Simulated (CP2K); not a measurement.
**CH6FNO2Si (SMILES NC(O)(F)O[SiH3]): MNDOD**

Aim: the vertical electron affinity of CH6FNO2Si at MNDOD, from 2 runs. 

The calculation is run with CP2K 2026.2.

1 further run of the same task is left out (set aside as unsound or not needed).

**1. The structure to begin with**

The species is CH6FNO2Si (12 atoms), meant as a singlet with charge 0. SMILES: `NC(O)(F)O[SiH3]`. Geometry: a rough force-field guess. This is one conformer, not always the lowest.

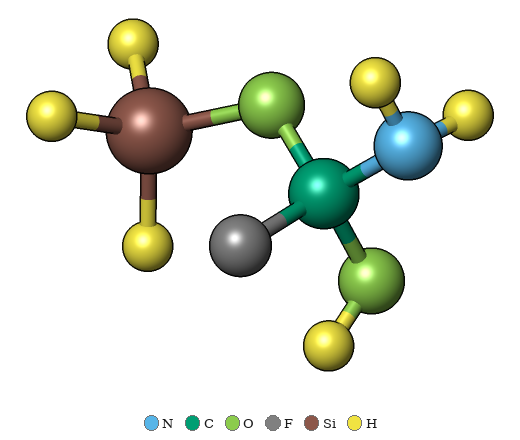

The structure, seen from a chosen angle (nitrogen blue, carbon teal, oxygen green, fluorine grey, silicon brown, hydrogen yellow).

**2. The energy at MNDOD**

Contents of qs.inp:

```
&GLOBAL
    PROJECT_NAME qs
    RUN_TYPE ENERGY
    PRINT_LEVEL MEDIUM
&END GLOBAL

&FORCE_EVAL
    METHOD Quickstep
    &DFT
        &QS
            METHOD MNDOD
            EPS_DEFAULT 1.0E-10
            &SE
                &COULOMB
                    CUTOFF [angstrom] 50
                    RC_RANGE [angstrom] 0
                &END COULOMB
                &EXCHANGE
                    CUTOFF [angstrom] 50
                    RC_RANGE [angstrom] 0
                &END EXCHANGE
            &END SE
        &END QS
        &POISSON
            PERIODIC NONE
            POISSON_SOLVER ANALYTIC
        &END POISSON
        &SCF
            SCF_GUESS ATOMIC
            EPS_SCF 1.0E-07
            MAX_SCF 40
            &OT
                MINIMIZER DIIS
                PRECONDITIONER FULL_ALL
            &END OT
            &OUTER_SCF
                EPS_SCF 1.0E-07
                MAX_SCF 10
            &END OUTER_SCF
        &END SCF
        &PRINT
            &MOMENTS
                PERIODIC F
                REFERENCE COM
                MAX_MOMENT 1
            &END MOMENTS
            &MO_CUBES
                NLUMO 3
                NHOMO -1
                WRITE_CUBE F
            &END MO_CUBES
            &HIRSHFELD OFF
            &END HIRSHFELD
        &END PRINT
    &END DFT
    &SUBSYS
        &CELL
            ABC 12.4 12.6 11.9
            PERIODIC NONE
        &END CELL
        &COORD
            N     -1.193800     1.108500     1.217200
            C     -0.383100     0.660300     0.185100
            O     -0.933800     1.034800    -1.065100
            F      0.882500     1.302900     0.310900
            O     -0.208900    -0.720600     0.329500
            Si     0.987100    -1.453400    -0.508200
            H     -2.098100     0.682200     1.048100
            H     -0.835900     0.792000     2.064400
            H     -0.208400     1.648200    -1.338700
            H      0.667900    -2.910500    -0.605600
            H      1.109500    -0.876000    -1.838800
            H      2.291800    -1.323600     0.235400
        &END COORD
        &TOPOLOGY
            &CENTER_COORDINATES
            &END CENTER_COORDINATES
        &END TOPOLOGY
    &END SUBSYS
&END FORCE_EVAL
```

Command:

```console
OMP_NUM_THREADS=1 cp2k.psmp -i qs.inp > qs.out 2>&1
```

Output:

```text
CP2K| version string:                                       CP2K version 2026.2
[...]
 GLOBAL| Method name                                                        CP2K
[...]
 GLOBAL| Run type                                                         ENERGY
[...]
                             - Atoms:                                         12
[...]
                             - Spherical basis functions:                     35
[...]
 Number of electrons:                                                         38
[...]
     1 OT DIIS     0.15E+00    0.0     0.29085428       -52.4798810276 -5.25E+01
[...]
     8 OT DIIS     0.15E+00    0.0     0.00000007       -59.9236456802 -1.37E-11
  *** SCF run converged in     8 steps ***
  Core-core repulsion energy [eV]:                           3736.34077831980858
  Core Hamiltonian energy [eV]:                             -2683.82729113897722
  Two-electron integral energy [eV]:                        -5366.23762374076705
  Electronic energy [eV]:                                   -5366.94610300936074
  Total energy [eV]:                                        -1630.60532468955239
  Atomic reference energy [eV]:                              1625.28868476740877
  Heat of formation [kcal/mol]:                              -122.60463894352090
[...]
 SE_DIPOLE| Moment [Debye]          1.01595703      -0.27669867      -0.47451894
 SE_DIPOLE| Derivative [a.u.]       0.00000000       0.00000000       0.00000000
 *** WARNING in qs_scf_post_se.F:140 :: Printing of MO cube files not ***
 *** implemented for Semi-Empirical method.                           ***
 ENERGY| Total FORCE_EVAL ( QS ) energy [hartree]            -59.923645680249933
[...]
```

Wall time 0.69 s (1 thread of Arm Neoverse V1, shared host).

**3. The doublet anion**

Contents of mol.inp:

```
&GLOBAL
  PROJECT mol
  RUN_TYPE ENERGY
  PRINT_LEVEL MEDIUM
&END GLOBAL

&FORCE_EVAL
  METHOD QUICKSTEP
  &DFT
    CHARGE -1
    MULTIPLICITY 2
    UKS T
    &QS
      METHOD MNDOD
      EPS_DEFAULT 1.0E-10
      &SE
        &COULOMB
          CUTOFF [angstrom] 50
          RC_RANGE [angstrom] 0
        &END COULOMB
        &EXCHANGE
          CUTOFF [angstrom] 50
          RC_RANGE [angstrom] 0
        &END EXCHANGE
      &END SE
    &END QS
    &POISSON
      PERIODIC NONE
      POISSON_SOLVER ANALYTIC
    &END POISSON
    &SCF
      SCF_GUESS ATOMIC
      EPS_SCF 1.0E-07
      MAX_SCF 100
      ADDED_MOS 4
      &DIAGONALIZATION
        ALGORITHM STANDARD
      &END DIAGONALIZATION
      &MIXING
        METHOD DIRECT_P_MIXING
        ALPHA 0.4
      &END MIXING
    &END SCF
    &PRINT
      &MOMENTS
        PERIODIC F
        REFERENCE COM
        MAX_MOMENT 1
      &END MOMENTS
      &MO ON
        ENERGIES T
        OCCUPATION_NUMBERS T
        NDIGITS 6
        &EACH
          QS_SCF 0
        &END EACH
        ADD_LAST NUMERIC
      &END MO
      &HIRSHFELD OFF
      &END HIRSHFELD
    &END PRINT
  &END DFT
  # atoms, cell and kinds
  &SUBSYS
    # vacuum box
    &CELL
      ABC [angstrom] 12.4 12.6 11.9
      PERIODIC NONE
    &END CELL
    &COORD
      N     -1.193800     1.108500     1.217200
      C     -0.383100     0.660300     0.185100
      O     -0.933800     1.034800    -1.065100
      F      0.882500     1.302900     0.310900
      O     -0.208900    -0.720600     0.329500
      Si     0.987100    -1.453400    -0.508200
      H     -2.098100     0.682200     1.048100
      H     -0.835900     0.792000     2.064400
      H     -0.208400     1.648200    -1.338700
      H      0.667900    -2.910500    -0.605600
      H      1.109500    -0.876000    -1.838800
      H      2.291800    -1.323600     0.235400
    &END COORD
    &TOPOLOGY
      &CENTER_COORDINATES
      &END CENTER_COORDINATES
    &END TOPOLOGY
  &END SUBSYS
&END FORCE_EVAL
```

Command:

```console
OMP_NUM_THREADS=1 cp2k.psmp -i mol.inp > mol.out 2>&1
```

Output:

```text
CP2K| version string:                                       CP2K version 2026.2
[...]
 GLOBAL| Method name                                                        CP2K
[...]
 GLOBAL| Run type                                                         ENERGY
[...]
                             - Atoms:                                         12
[...]
                             - Spherical basis functions:                     35
[...]
 Number of electrons:                                                         20
[...]
     1 P_Mix/Diag. 0.40E+00    0.0     0.43389711       -50.8724623709 -5.09E+01
[...]
    60 DIIS/Diag.  0.71E-07    0.0     0.00000010       -59.8928509731 -1.85E-13
  *** SCF run converged in    60 steps ***
  Core-core repulsion energy [eV]:                           3736.34077831980858
  Core Hamiltonian energy [eV]:                             -2716.08181755562828
  Two-electron integral energy [eV]:                        -5300.05263771535920
  Electronic energy [eV]:                                   -5366.10813641330788
  Total energy [eV]:                                        -1629.76735809349930
  Atomic reference energy [eV]:                              1625.28868476740877
  Heat of formation [kcal/mol]:                              -103.28066864266806
[...]
 SE_DIPOLE| Moment [Debye]          1.60475690      -2.88755764      -0.75098629
 SE_DIPOLE| Derivative [a.u.]       0.00000000       0.00000000       0.00000000
 ENERGY| Total FORCE_EVAL ( QS ) energy [hartree]            -59.892850973135054
[...]
```

It took 0.44 s on 1 thread of Arm Neoverse V1, shared host.

**4. Summary of results**

Level: MNDOD.

| quantity | value |
| --- | --- |
| singlet CH6FNO2Si: total energy | -59.92365 Eh |
| singlet CH6FNO2Si: dipole moment | 1.15 D |
| singlet CH6FNO2Si: heat of formation | -122.6 kcal/mol |
| doublet anion: total energy | -59.89285 Eh |
| doublet anion: HOMO energy (highest over α and β) | 0.27 eV |
| doublet anion: LUMO energy (lowest over α and β) | 7.16 eV |
| doublet anion: heat of formation | -103.3 kcal/mol |
| vertical electron affinity (to the doublet anion) | -0.838 eV |

In words: The anion lies 0.84 eV (80.9 kJ/mol) above the neutral: the electron isn't bound at this level. The HOMO (doublet anion) lies at positive energy, 0.27 eV: the electron is unbound at this level or held by a compact basis; values depend on the basis.
